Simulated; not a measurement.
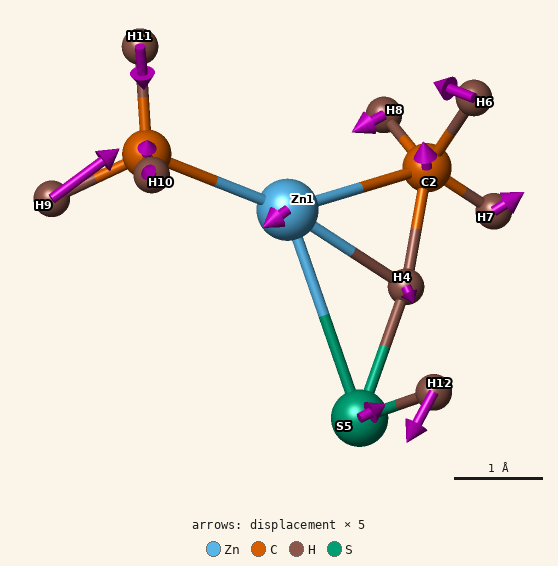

A saddle-point search of C2H8SZn. The starting structure is drawn; purple arrows show the displacements, 5 times their true length. The two geometries are superimposed by the best rigid fit.

Style: ball-and-stick. Shown at a tilt.

Method: RKS wB97X-V/def2-SVP.

The input:
```yaml
crystal:
  periodic: [false, false, false]
  atoms:
    - {symbol: Zn, position_ang: [-0.199472, -0.227536, -0.027149]}
    - {symbol: C, position_ang: [0.829847, 1.249339, 0.996469]}
    - {symbol: C, position_ang: [-0.494831, -2.155038, -0.276396]}
    - {symbol: H, position_ang: [-0.201175, 1.565085, 0.017695]}
    - {symbol: S, position_ang: [-1.475770, 1.665239, -1.115282]}
    - {symbol: H, position_ang: [1.951980, 0.946740, 0.608623]}
    - {symbol: H, position_ang: [0.820605, 2.271249, 1.044619]}
    - {symbol: H, position_ang: [0.755448, 0.895362, 2.048763]}
    - {symbol: H, position_ang: [-1.642308, -2.583787, -0.025689]}
    - {symbol: H, position_ang: [-0.351530, -2.433677, -1.338253]}
    - {symbol: H, position_ang: [0.366268, -2.842814, 0.274369]}
    - {symbol: H, position_ang: [-0.441057, 1.716509, -2.072387]}
basis:
  gaussian: {orbitals: def2-SVP}
hamiltonian: {xc: {name: wB97X-V}}
saddle:
  f_tol: 0.05
  max_steps: 40
  mode_guess:
    - [-0.3067, 0.0611, -0.2781]
    - [-0.0837, 0.1999, -0.0761]
    - [0.0181, -0.0138, 0.0163]
    - [0.5520, -0.2927, 0.4801]
    - [-0.0599, -0.1554, -0.0464]
    - [-0.1130, 0.0207, -0.1051]
    - [0.1058, 0.1810, 0.1114]
    - [-0.1435, -0.0005, -0.1347]
    - [0.0078, 0.0091, 0.0030]
    - [0.0056, 0.0061, 0.0091]
    - [0.0159, 0.0015, 0.0172]
    - [0.0018, -0.0168, 0.0034]
```

Launched with:
```bash
dft run in.yaml --threads 8 --pin off --events-out ev --progress --plain --max-ram 19148MiB
```

### Atoms of which element are displaced furthest, and by how much?

Hydrogen: up to 0.20 Å, against 0.08 Å for zinc.

### What did the optimiser do to the structure, and how much energy did it gain?

The energy falls by 0.984 eV in 12 geometry steps. Largest force component: 3.7 eV/Å at the start, 0.0075 eV/Å at the end. The atom that moves furthest after the best rigid fit is H9 (0.20 Å). By element the largest moves are H 0.20 Å, Zn 0.08 Å, C 0.07 Å, S 0.07 Å. Among the contacts that change: C3–H9 1.250 → 1.103 Å, C3–H11 1.232 → 1.103 Å, C2–H6 1.225 → 1.105 Å, H4–S5 1.708 → 1.622 Å. Among the angles between lasting bonds that change: H4–S5–H12 84.5° → 92.4°, H10–C3–H11 101.4° → 107.9°, Zn1–C3–H9 116.7° → 110.7°.

Timing: the run behind this (12 atoms in its input) needed 3.8 min on 8 threads of Arm Neoverse V2. The host was shared, so the time is rough. The program was a development build.
